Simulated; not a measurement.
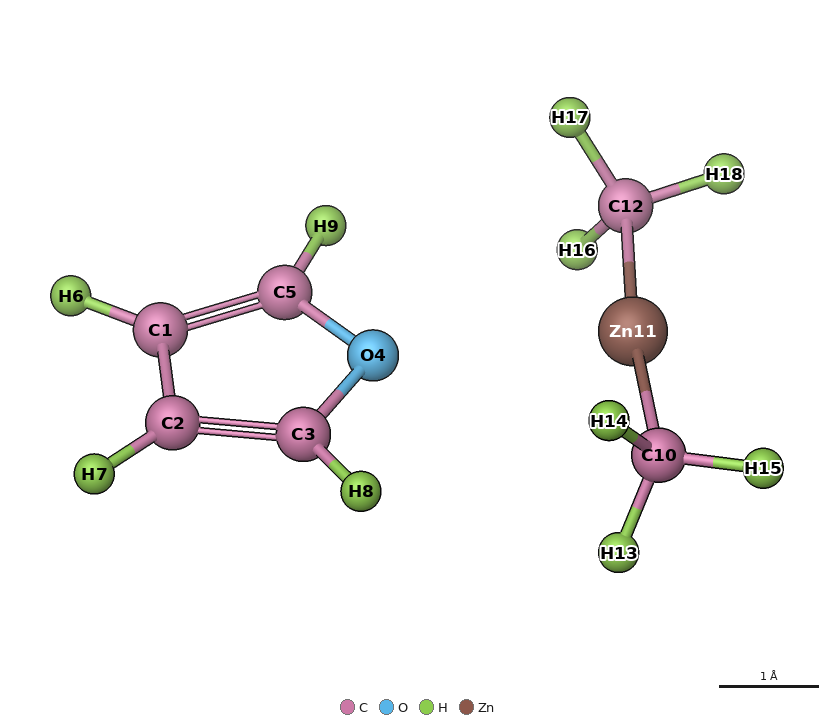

The computed structure is the end point of a PBE0-D4/def2-TZVP optimisation. No frequency run is at hand to confirm it as a minimum.

Give the bond lengths. Leave out bonds to hydrogen.

```json
{"bond": "C1–C2", "length (Å)": "1.428"}
{"bond": "C1–C5", "length (Å)": "1.351"}
{"bond": "C2–C3", "length (Å)": "1.351"}
{"bond": "C3–O4", "length (Å)": "1.356"}
{"bond": "O4–C5", "length (Å)": "1.356"}
{"bond": "C10–Zn11", "length (Å)": "1.950"}
{"bond": "Zn11–C12", "length (Å)": "1.950"}
```

The PBE0-D4/def2-TZVP relaxation behind this (18 atoms in its input) needed 9.5 s of wall time on one NVIDIA H100 GPU, with 4 threads (processor not recorded). The GPU was shared, and the program was a development build.
